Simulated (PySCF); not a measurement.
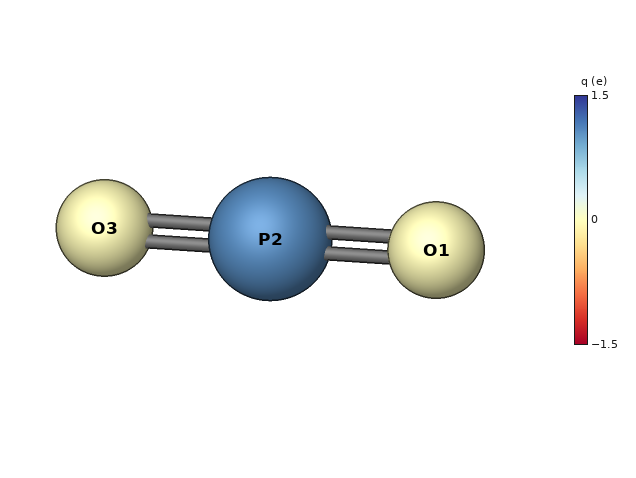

Atoms are coloured by their Hirshfeld charges. Charge +1, singlet. The geometry was computed by an optimisation with GFN2-xTB. No frequency run is at hand to confirm it as a minimum. Level of theory: PBE0/pcSseg-1, gas phase (PySCF 2.14.0).

List the Hirshfeld charges.

| atom | value (e) |
| --- | --- |
| O1 | −0.04 |
| P2 | 1.07 |
| O3 | −0.04 |

The geometry is semi-empirical. Around P such bond lengths and angles can be off by a tenth of an ångström or more and by several degrees, and values that hang on the shape move with them.

Timing: the PBE0/pcSseg-1 NMR shielding run behind this (3 atoms in its input) took 6.7 s on one thread (processor not recorded).
